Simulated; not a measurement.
# States layer by layer in Br/Pt(111)

The density of states of Br/Pt(111), projected onto the atoms of each layer (PBE-D3(BJ), 6 × 6 k-points in the plane). Symbols along the top name the layers, the dashed line is the Fermi level. The brightest or darkest 1 % of values share one colour.

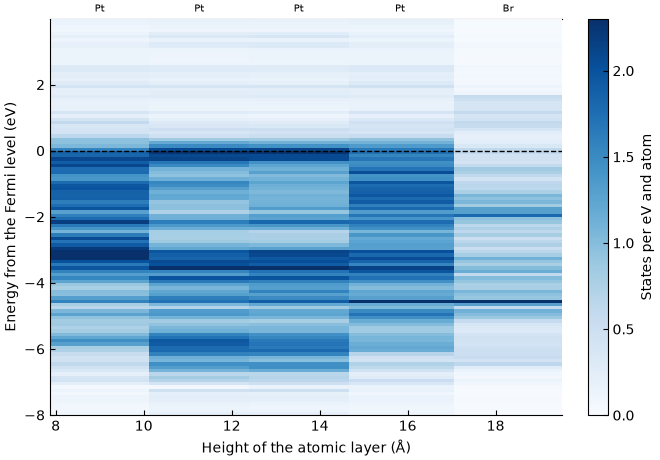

Within 1 eV of the Fermi level the Pt layers at 9.0 and 15.8 Å have the most states, 1.27 per eV and atom, and the Br layer at 18.3 Å the fewest, 0.49. There is one Br atom to 13.3 Å² of surface. Br sits on the upper face alone, at bridge sites; whether it would rather sit elsewhere isn't told here. The lower face is bare. Spin–orbit coupling is left out.

Values given without a source come from calculations.

Cost of the run (relaxation of atoms and DOS, PBE-D3(BJ), Pt8Br, 18 atoms, k-mesh 6×6×1, cutoff 420 eV): 3.4 min of wall time on 8 threads of Intel Xeon Platinum 8175M at 2.50GHz (Skylake/Cascade Lake), shared host.
